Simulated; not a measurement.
## GeSi: single-point calculation

System: GeSi (Pmma, 4 atoms in the cell).
Method: DFT, r2SCAN, plane waves, PAW.

The structure was built on a prototype by a generator. The run did not end well. The geometry comes from this level: r2SCAN. Figures and captions count atoms from 1; the log counts them from 0 in places.

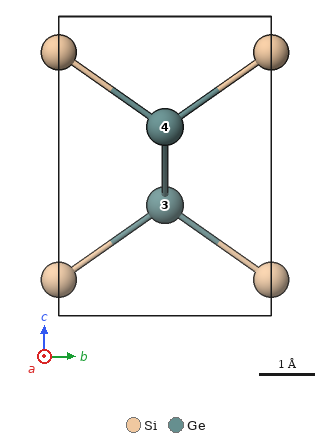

*The input geometry (ball-and-stick view of the cell of the calculation, along the a axis; atoms are numbered from 1 in the order of the input).*

Near neighbours in the crystal (not all of them lie inside the picture): Si has 2 Ge at 2.40 Å and 2 Si at 2.37 Å; Ge has 2 Ge at 2.44 Å and 2 Si at 2.40 Å.

### The input
```yaml
crystal:
  lattice:
    - [3.925281642, 0.0, 0.0]
    - [0.0, 3.9305882142, 0.0]
    - [0.0, 0.0, 5.5368567332]
  atoms:
    - { symbol: Si, position: [0.75, 0.0, 0.8799877367] }
    - { symbol: Si, position: [0.25, 0.0, 0.1200122633] }
    - { symbol: Ge, position: [0.25, 0.5, 0.3693837384] }
    - { symbol: Ge, position: [0.75, 0.5, 0.6306162616] }
kpoints:
  mp_grid: { grid: [6, 6, 4] }
hamiltonian:
  xc: r2scan
scf:
  occupations: { method: fixed }
dielectric: {}
```

Hardware: 2 threads of Arm Neoverse N1, 98 GiB of memory available, shared host.

Launch command:
```bash
dft run input.yaml --threads 2 --pin off --max-ram 2211MiB --backend cpu --events-out ev --progress --plain --runs-dir out
```

### Output
```
Engine: dft, aarch64-unknown-linux-gnu
Pseudopotentials: kind: paw
Pseudopotential: Si, paw, valence charge 4, recommended cutoff 500 eV (meta_gga), Si.paw
Pseudopotential: Ge, paw, valence charge 14, recommended cutoff 500 eV (meta_gga), Ge.paw
Functional definition: r2SCAN
  parameter k0 = 0.174
  parameter k1 = 0.065
  parameter a1 = 4.9479
  exchange = r2scan_x(k0 = k0, k1 = k1, a1 = a1)
  correlation = r2scan_c
Crystal: 4 atoms, lattice volume = 85.426 Å³
Basis set: ecut = 500 eV, 2165 PW (Γ), exchange–correlation on 120×120×180 points (64 copies of the dense FFT grid, shifted against one another)
Bands: 22, of which v1, the nominal top of the filled ones, is band 18 counted from 1 (17 counted from 0)
Symmetry: 8 space group operations
k-points: 76 of 144 (irreducible under 1 space group operation, time reversal used)
Non-local potential: Si, projectors of the file, l = 0: 2, l = 1: 2, l = 2: 2
Non-local potential: Ge, projectors of the file, l = 0: 2, l = 1: 2, l = 2: 3, l = 3: 1
PAW form: soft (Blöchl's): semilocal exchange-correlation on the pseudo side does not see the compensation charge
PAW frozen core: Si, regenerated for the run's functional (the file was generated under x = pbe(κ = 0.804, μ = 0.2195149727645171), c = pbe(β = 0.06672455060314922))
PAW frozen core: Ge, regenerated for the run's functional (the file was generated under x = pbe(κ = 0.804, μ = 0.2195149727645171), c = pbe(β = 0.06672455060314922))
PAW one-centre angular grid: Si, 302 points (default); XC on 160 Gauss nodes
PAW one-centre angular grid: Ge, 590 points (default); XC on 160 Gauss nodes
Initial density: superposition of atomic densities (neutral atoms: chi_scale 0, normalization atom), corrected by the library's trained network
Initial wavefunctions: pseudopotential atomic-orbital guess
Functional: x = r2scan, c = r2scan; τ floored in thin density (d = 2e-4 eV/Å³)
SCF iter   1: F=—  HF=-9883.868999 eV  |F-HF|=—  |Δ(HF+E_count)|=         —  Δρ=5.60e-3  dr2=2.71e-2  dr2_τ=1.59e-2  ethr=1.77e-3  ⟨swp⟩=4.2  Hψ=6894  notcnv=0  defer=136
preconditioner: auto → Resta (q_TF=auto, 2.362 Å⁻¹)  ε∞=4.5  [insulator: Δε(μ)=0.598 eV  Ē_g=8.603 eV  n_scr=20 (ndim 8)  ℏωp=16.1 eV  f_vac=0.004  ε∞_Penn≈4.5]
SCF iter   2: F=—  HF=-9883.888311 eV  |F-HF|=—  |Δ(HF+E_count)|=   1.93e-2  Δρ=1.98e-3  dr2=3.21e-3  dr2_τ=4.35e-5  ethr=7.52e-5  ⟨swp⟩=2.8  Hψ=3900  notcnv=0  defer=151
SCF iter   3: F=—  HF=-9883.887716 eV  |F-HF|=—  |Δ(HF+E_count)|=   5.95e-4  Δρ=1.28e-3  dr2=1.04e-3  dr2_τ=1.02e-5  ethr=8.91e-6  ⟨swp⟩=2.0  Hψ=3192  notcnv=0  defer=152
SCF iter   4: F=—  HF=-9883.887567 eV  |F-HF|=—  |Δ(HF+E_count)|=   1.49e-4  Δρ=1.89e-4  dr2=2.00e-5  dr2_τ=1.77e-7  ethr=2.89e-6  ⟨swp⟩=2.0  Hψ=2183  notcnv=0  defer=152
SCF iter   5: F=—  HF=-9883.887570 eV  |F-HF|=—  |Δ(HF+E_count)|=   3.06e-6  Δρ=3.50e-5  dr2=1.38e-6  dr2_τ=9.13e-9  ethr=5.55e-8  ⟨swp⟩=3.0  Hψ=3373  notcnv=0  defer=93
SCF iter   6: F=—  HF=-9883.887569 eV  |F-HF|=—  |Δ(HF+E_count)|=   4.39e-7  Δρ=5.89e-6  dr2=5.31e-8  dr2_τ=8.67e-10  ethr=3.82e-9  ⟨swp⟩=2.0  Hψ=3040  notcnv=0  defer=1
SCF iter   7: F=—  HF=-9883.887569 eV  |F-HF|=—  |Δ(HF+E_count)|=   1.31e-8  Δρ=2.04e-6  dr2=4.60e-9  dr2_τ=3.64e-11  ethr=1.47e-10  ⟨swp⟩=3.0  Hψ=3091  notcnv=0  defer=1
SCF iter   8: F=—  HF=-9883.887569 eV  |F-HF|=—  |Δ(HF+E_count)|=  2.62e-10  Δρ=5.35e-7  dr2=2.26e-10  dr2_τ=1.30e-12  ethr=1.28e-11  ⟨swp⟩=2.0  Hψ=3040  notcnv=0  defer=1
SCF iter   9: F=-9883.887569 eV  HF=-9883.887569 eV  |F-HF|=1.82e-12  |Δ(HF+E_count)|=  9.09e-12  Δρ=7.74e-8  dr2=4.53e-12  dr2_τ=4.97e-14  ethr=1.00e-12  ⟨swp⟩=4.8  Hψ=5458  notcnv=0
SCF 1 converged in 9 iterations: F = -9883.887569 eV  dr2 = 4.53e-12
  greatest PAW one-centre occupation: 0.998 electrons in one spin orbital (limit 2), on the Ge atom at site 3 (counted from 0), in its partial waves of l = 2
NSCF: frozen V_eff on 28 k-points
DFPT response loops at Γ: preconditioner auto → Resta (q_TF=auto, 2.362 Å⁻¹)  ε∞=9.9 (no band partly filled); β = 1.00, the filter's whole step (`scf.mixing.beta` (0.50) is not read by the response loops at its default; to damp them type it under 1.00, their step now; it binds the ground state too); Broyden in place of MSR1
── the response to a field inside a basis, on 12×12×10 k-points: an SCF that follows is theirs, and a resumed run solves both again ──
Bands: 19, of which v1, the nominal top of the filled ones, is band 18 counted from 1 (17 counted from 0)
k-points: 180 of 1440
Initial density: handed on by an earlier stage of this run
Initial wavefunctions: pseudopotential atomic-orbital guess (no wavefunctions were taken with the density)
Eigensolver: Dense (180 Hₖ)
SCF iter   1: F=—  HF=-9883.892750 eV  |F-HF|=—  |Δ(HF+E_count)|=         —  Δρ=3.12e-4  dr2=6.70e-5  dr2_τ=1.15e-6  ethr=1.00e-1
preconditioner: auto → Resta (q_TF=auto, 2.362 Å⁻¹)  ε∞=5.6  [insulator: Δε(μ)=0.756 eV  Ē_g=7.491 eV  n_scr=20 (ndim 8)  ℏωp=16.1 eV  f_vac=0.004  ε∞_Penn≈5.6]
SCF iter   2: F=—  HF=-9883.892763 eV  |F-HF|=—  |Δ(HF+E_count)|=   1.28e-5  Δρ=2.00e-4  dr2=2.91e-5  dr2_τ=1.21e-7  ethr=1.86e-7
SCF iter   3: F=—  HF=-9883.892768 eV  |F-HF|=—  |Δ(HF+E_count)|=   4.63e-6  Δρ=2.72e-5  dr2=4.81e-7  dr2_τ=7.04e-9  ethr=8.08e-8
SCF iter   4: F=—  HF=-9883.892768 eV  |F-HF|=—  |Δ(HF+E_count)|=   1.38e-7  Δρ=1.20e-5  dr2=1.17e-7  dr2_τ=1.26e-9  ethr=1.34e-9
SCF iter   5: F=-9883.892768 eV  HF=-9883.892768 eV  |F-HF|=4.00e-9  |Δ(HF+E_count)|=   1.02e-7  Δρ=2.23e-6  dr2=4.09e-9  dr2_τ=8.41e-11  ethr=3.24e-10
SCF 1 converged in 5 iterations: F = -9883.892768 eV  dr2 = 4.09e-9
DFPT response loops at Γ: preconditioner auto → Resta (q_TF=auto, 2.362 Å⁻¹)  ε∞=8.9 (no band partly filled); β = 1.00, the filter's whole step (`scf.mixing.beta` (0.50) is not read by the response loops at its default; to damp them type it under 1.00, their step now; it binds the ground state too); Broyden in place of MSR1
Step cancelled. What follows is not a result of the run: it is the report of the run's own solve, on kpoints, which converged after 9 SCF iterations.
Free energy (F): -9883.887569 eV
Harris-Foulkes:  -9883.887569 eV  (|F-HF|=1.82e-12)
Internal energy: -9883.887569 eV  (E = F + TS)
E sigma→0 (E₀):  -9883.887569 eV
Fermi energy:    7.356656 eV
--- Per-component energies (eV) ---
  E_band       = -324.972040
  E_kinetic    = 302.979449
  E_local      = -5652.624323  (includes V_loc(G=0)·N_el)
  E_nonlocal   = 890.389548
  E_hartree    = 2507.808204
  E_xc         = -241.318436
  E_vxc        = -235.442796  (∫ρ·V_xc dr)
  E_paw        = -5107.765594  (= ΣΔE_a)
  E_vpaw       = -657.398932  (= ΣTr[D̂ρ^β])
  E_aug_tail   = 0.000046  (compensation charges beyond the density's cutoff)
  E_vtau       = 11.508620  (kinetic-family band-sum trace: ∫τ·v_τ [+ j·A + Jᵃ·Aᵃ] dr)
  E_ewald      = -2581.032066
  E_core_change = -2.324397  (= ΣΔE_core)
  E_smearing   = -0.000000  (= −TS)
  E_closure    = -0.000000  (closes the sum)
  Σ components = -9883.887569   (vs F -9883.887569, Δ=0.00e0)
--- Band table (eV; the first three rows and the last of 76) ---
  k-point 0: bands = ["-17.8252", "-17.7360", "-17.7207", "-17.6857", "-17.6755", "-17.6230", "-17.5764", "-17.5650", "-17.5574", "-17.4936", "-5.6195", "-1.4004", "-1.3162", "4.1523", "4.1603", "7.2516", "7.2949", "7.3567", "8.1496", "8.3486", "9.4927", "10.0277"]
  k-point 1: bands = ["-17.8250", "-17.7360", "-17.7209", "-17.6856", "-17.6752", "-17.6233", "-17.5765", "-17.5651", "-17.5571", "-17.4939", "-5.3480", "-3.1417", "0.7712", "4.4130", "4.4315", "5.5848", "6.4102", "6.4721", "8.0316", "9.0183", "9.6880", "10.9809"]
  k-point 2: bands = ["-17.8248", "-17.7359", "-17.7210", "-17.6856", "-17.6750", "-17.6236", "-17.5766", "-17.5651", "-17.5568", "-17.4942", "-4.7099", "-4.2944", "2.7778", "3.5264", "4.9734", "5.1946", "5.2478", "5.5097", "8.2810", "8.8059", "10.6146", "10.8379"]
  k-point 75: bands = ["-17.7845", "-17.7845", "-17.6965", "-17.6965", "-17.6250", "-17.6250", "-17.5868", "-17.5868", "-17.5283", "-17.5283", "-1.6020", "-1.6020", "-0.8842", "-0.8842", "3.2434", "3.2434", "3.3149", "3.3149", "11.9393", "11.9393", "12.2065", "12.2065"]
End of that report.
Error: SIGTERM received: cancelled by the caller after 523 completed visits to k-points in the stopped stage of the field's basis
```

### Outcome

| quantity | value |
| --- | --- |
| outcome | stopped at the time limit |
| space group (tolerance 0.01 Å) | Pmma (51) |
| wall time | 7.2 min (CPU time 14 min) |
| peak memory | 1.9 GiB |

### What went wrong

The run was cut off by its time limit, so the output is incomplete.
